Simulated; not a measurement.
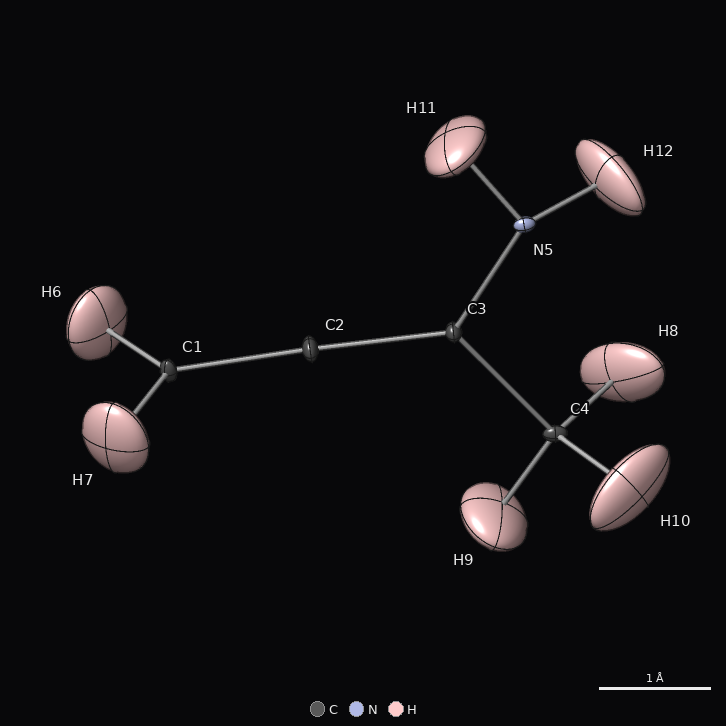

Displacement ellipsoids at the 50 % level, enlarged 1.5 times, from the internal vibrations of the free molecule (harmonic, no overall translation or rotation; no half-axis is drawn under 0.075 Å). Vibrations computed with RKS PBE0-D4/def2-TZVP. Temperature: 100 K.

Question: Which atom moves most?

Answer: H8, with U_eq = 0.0231 Å².

Question: Does H10 move more along its bond or across it?

Answer: Across it: the root-mean-square amplitude is 0.078 Å along the bond and up to 0.213 Å across, since bending and torsion are softer than stretching.

List U_eq and the three principal root-mean-square amplitudes for each kind of atom.

```json
{"atom": "C1", "U_eq (Å²)": "0.0017", "rms amplitudes (Å)": "0.033, 0.035, 0.052"}
{"atom": "C2", "U_eq (Å²)": "0.0024", "rms amplitudes (Å)": "0.029, 0.049, 0.063"}
{"atom": "C3", "U_eq (Å²)": "0.0016", "rms amplitudes (Å)": "0.030, 0.040, 0.048"}
{"atom": "C4", "U_eq (Å²)": "0.0014", "rms amplitudes (Å)": "0.024, 0.035, 0.048"}
{"atom": "N5", "U_eq (Å²)": "0.0013", "rms amplitudes (Å)": "0.026, 0.034, 0.044"}
{"atom": "H6", "U_eq (Å²)": "0.0178", "rms amplitudes (Å)": "0.077, 0.146, 0.161"}
{"atom": "H7", "U_eq (Å²)": "0.0182", "rms amplitudes (Å)": "0.077, 0.148, 0.164"}
{"atom": "H8", "U_eq (Å²)": "0.0231", "rms amplitudes (Å)": "0.079, 0.129, 0.215"}
{"atom": "H9", "U_eq (Å²)": "0.0215", "rms amplitudes (Å)": "0.079, 0.142, 0.196"}
{"atom": "H10", "U_eq (Å²)": "0.0228", "rms amplitudes (Å)": "0.078, 0.130, 0.213"}
{"atom": "H11", "U_eq (Å²)": "0.0191", "rms amplitudes (Å)": "0.074, 0.138, 0.181"}
{"atom": "H12", "U_eq (Å²)": "0.0208", "rms amplitudes (Å)": "0.076, 0.126, 0.201"}
```

The PBE0-D4/def2-TZVP vibrational analysis behind this (12 atoms in its input) needed 93 s of wall time on 4 threads of Intel Xeon Platinum 8581C. Launch command: `dft run in.yaml --threads 4 --pin off --events-out ev --progress --plain --max-ram 10444MiB`. The host was shared with other jobs. The program was a development build.
